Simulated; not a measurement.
# GaS/GaS (GaSe type bilayer): the gap up the ladder of methods, part 2 of 2

What gap does each level of theory give for GaS/GaS (GaSe type bilayer), and in what time?

Density functionals, hybrids and G0W0, plane waves, PAW. Known limits of the many-body steps: finite bands, screening cutoff and k mesh; no spin-orbit coupling in G0W0; d shells not analysed; screening cutoff under 40 eV in some runs.

So far. Step 3 (PBE+SOC on the 6×6×1 mesh): Over mesh and listed points the gap is 2.072 eV, from k = (0.100, 0.000, 0.000) to k = (0.500, 0.000, 0.000). The least direct gap found is 2.170 eV, at k = Γ. On the 6×6×1 mesh alone the same run gives 2.100 eV, so that mesh misses an edge of PBE+SOC: 2.100 − 2.072 = +0.028 eV. PBE+SOC against PBE: 2.072 − 2.074 = −0.002 eV, with the same mesh, set of files (read in its fully relativistic form for the spin-orbit run) and cutoff, and both edges at the same k points.

## (5) G0W0@PBE, 6×6×1 mesh, 496 empty bands, screening to 55 eV, PAW set soft_1 files

G0W0 replaces the xc potential by a self-energy built once from the orbitals of the start. Levels are corrected in the window of bands that the input names, at points of the mesh.

This step: G0W0 on PBE, plane waves, PAW; PAW set soft_1.

input.yaml reads:

```yaml
crystal:
  lattice:
    - [3.5934401133, 0.0, 0.0]
    - [-1.7967200567, 3.1120104251, 0.0]
    - [0.0, 0.0, 47.9]
  atoms:
    - { symbol: Ga, position: [0.3333333333, 0.6666666667, 0.4452408482] }
    - { symbol: Ga, position: [0.3333333333, 0.6666666667, 0.3941073508] }
    - { symbol: S, position: [0.6666666667, 0.3333333333, 0.4679390523] }
    - { symbol: S, position: [0.6666666667, 0.3333333333, 0.3713227471] }
    - { symbol: Ga, position: [0.0, 0.0, 0.6058921626] }
    - { symbol: Ga, position: [0.0, 0.0, 0.5547562078] }
    - { symbol: S, position: [0.3333333333, 0.6666666667, 0.6286772529] }
    - { symbol: S, position: [0.3333333333, 0.6666666667, 0.5320696452] }
  periodic: [true, true, false]
kpoints:
  mp_grid: { grid: [6, 6, 1] }
hamiltonian:
  xc: pbe
  pseudopotentials: { kind: paw, paw: { folder: soft_1 } }
scf:
  occupations: { method: fixed }
  convergence: { dr2_threshold: 1.0e-10 }
gw:
  n_empty_bands: 496
  ecut_chi: 55.0
  qp_bands: [v2, c2]
  qp_kpoints: band_edges
  screening: { model: contour_deformation }
```

Run with:

```sh
$ dft run input.yaml --threads 4 --pin off --max-ram 17510MiB --backend cpu --events-out ev --progress --plain --runs-dir out
```

Numbers of over 12 decimals in the logs are rounded to 6 here.

The log of the run:

```text
[...]
Crystal: 8 atoms, lattice volume = 535.657 Å³
Basis set: ecut = 420 eV, 10277 PW (Γ)
Bands: 46, of which v1, the nominal top of the filled ones, is band 38 counted from 1 (37 counted from 0)
Symmetry: 6 space group operations
[...]
k-points: 7 of 36 (time reversal used)
[...]
1    40     -2.6630   -10.3522    -3.6392   -14.9878  0.7753    -1.6495    -1.6667  root
[...]
6    37     -7.6236   -15.8717     1.8044   -13.4309  0.7625    -8.2675    -8.2600  root
     6    38     -7.5291   -16.4498     1.9527   -13.8951  0.7587    -8.1378    -8.1311  root
     6    39     -3.5627    -7.3657    -3.2705   -11.0550  0.7885    -3.1415    -3.1439  root
     6    40     -3.5065    -7.4342    -3.2758   -11.1301  0.7877    -3.0839    -3.0864  root
[key lines of the parts left out:]
SCF converged after 15 iterations
Free energy (F): -18745.528361 eV
Fermi energy:    -5.958820 eV
```

Wall time 19 min (4 threads of Arm Neoverse N1, shared host); peak memory 6.9 GiB.

This step gave:

* bands summed: 534
* plane waves in the screening matrix: 489
* G0W0 gap over the corrected points: 3.065 eV
* k of the valence top: 0, 0, 0
* k of the conduction bottom: 0, -0.5, 0
* starting gap on the mesh: 2.102 eV
* Z at the valence top: 0.7656
* Z at the conduction bottom: 0.7900
* least direct G0W0 gap over the corrected points: 3.488 eV

Over 6 of 7 irreducible mesh points the G0W0 gap is 3.065 eV, from k = Γ to k = (0.000, -0.500, 0.000). The PBE gap of this run on the mesh is 2.102 eV. The two states that bound the G0W0 gap lie that far apart at the start, so the correction of the gap is 3.065 − 2.102 = +0.963 eV.

## (6) All levels together

Each gap is the least one over the points named; times are wall times on shared hosts, not benchmarks. A G0W0 time includes the run's own self-consistent start. Runs with listed points see these and the mesh alone, so an edge that moves elsewhere is missed. Rows marked * are further runs, not shown as steps, whose inputs differ from the G0W0 step on the same start in the columns given; solver thresholds can differ too. Symmetry makes (0.500, 0.000, 0.000) and (0.000, -0.500, 0.000) one point.

```
    level   mesh       files, cutoff  bands summed, screening                          points  gap (eV)            valence top       conduction bottom  least direct gap (eV)     time
      PBE  6×6×1  soft_1 PAW, 420 eV                        -                   mesh and path     2.074  (0.100, 0.000, 0.000)   (0.500, 0.000, 0.000)                  2.172     29 s
  PBE+SOC  6×6×1  soft_1 PAW, 420 eV                        -          mesh and listed points     2.072  (0.100, 0.000, 0.000)   (0.500, 0.000, 0.000)                  2.170    2 min
    HSE06  6×6×1  soft_1 PAW, 420 eV                        -          mesh and listed points     2.814  (0.100, 0.000, 0.000)   (0.500, 0.000, 0.000)                  3.161  7.4 min
G0W0@PBE*  6×6×1  soft_1 PAW, 420 eV               237, 30 eV   all 7 irreducible mesh points     2.985                      Γ  (0.000, -0.500, 0.000)                  3.460  4.3 min
 G0W0@PBE  6×6×1  soft_1 PAW, 420 eV               534, 55 eV  6 of 7 irreducible mesh points     3.065                      Γ  (0.000, -0.500, 0.000)                  3.488   19 min
```

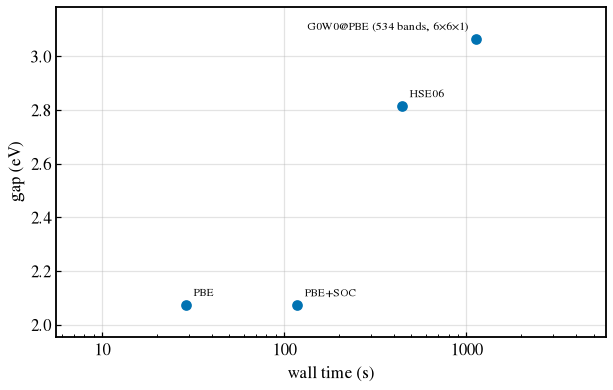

Gap against wall time for the runs shown as steps.

## (7) What came out

* PBE, over mesh and path: 2.074 eV
* PBE+SOC, over mesh and listed points: 2.072 eV
* HSE06, over mesh and listed points: 2.814 eV
* G0W0@PBE (534 bands, 6×6×1), over 6 of 7 irreducible mesh points: 3.065 eV
* known limits: finite bands, screening cutoff and k mesh; no spin-orbit coupling in G0W0; d shells not analysed; screening cutoff under 40 eV in some runs

In words: The rows run from 2.072 eV (PBE+SOC) to 3.065 eV (G0W0@PBE (534 bands, 6×6×1)). They differ in bands and screening cutoff of G0W0 and the points over which the gap was sought as well as in level, so only pairs that share these are like for like. PBE+SOC against PBE: 2.072 − 2.074 = −0.002 eV, with the same mesh, set of files (read in its fully relativistic form for the spin-orbit run) and cutoff, and both edges at the same k points. The spin-orbit run sees mesh and listed points alone, so its gap is an upper bound: the coupling can move an edge off these points, the more so as this crystal has no centre of inversion, and the change over the zone, its sign included where it is small, is not known. HSE06 against PBE: 2.814 − 2.074 = +0.740 eV, with the same mesh, files and cutoff, and both edges at the same k points. G0W0@PBE (534 bands, 6×6×1) moves the gap of its own start on the mesh by 3.065 − 2.102 = +0.963 eV, between the same two levels. Over mesh and path, PBE puts the valence top at k = (0.100, 0.000, 0.000), where no G0W0 correction was computed. The G0W0 gap over the whole zone is therefore not known from this run; at its settings it can only be equal to or under the 3.065 eV found, and no correction is carried over from another point. For the start itself the gap is 2.074 eV over mesh and path and 2.102 eV on the mesh of the G0W0 run. What spin-orbit coupling does to the G0W0 levels was not computed, so no sum with the G0W0 gap is formed. For G0W0@PBE: from 237 bands and 30 eV to 534 bands and 55 eV the gap moves by 3.065 − 2.985 = +0.080 eV; bands and screening cutoff rise together, so their parts are not told apart. Two runs can't test a law of convergence, so the limit is not known. The G0W0 runs are scalar-relativistic. One-shot GW is known to converge slowly in bands for compounds with shallow d shells. The cell holds Ga; the filling of the d shell and its place against the gap were not analysed here. No pair of G0W0 runs that differ in the mesh alone is shown (6×6×1 is a supercell whose nearest images lie 22 Å apart), so the error from the mesh is not known here. G0W0 is shown with one set of atomic data (soft_1 PAW), so the error from the files is not known here. A screening cutoff under 40 eV is crude: G0W0@PBE with 237 bands at 30 eV.

[Paths, hosts, dates, memory and timing lines, banners, echoed tables and standing remarks are left out of the program output.]

[Logs are printed without paths, hosts, clocks, repeated set-up lines and the standing remarks that a program may print on its own settings, such as how far it seeks lower states.]

[Runs of the session that timed out or met a known fault of the program may be left out.]

[Cells called generated may have been cut or substituted from an entry of the Crystallography Open Database or the Materials Project.]

[Hosts, paths, dates, database ids (printed as entryN), source tags and the programs' standing remarks are cut or masked in the printed files.]
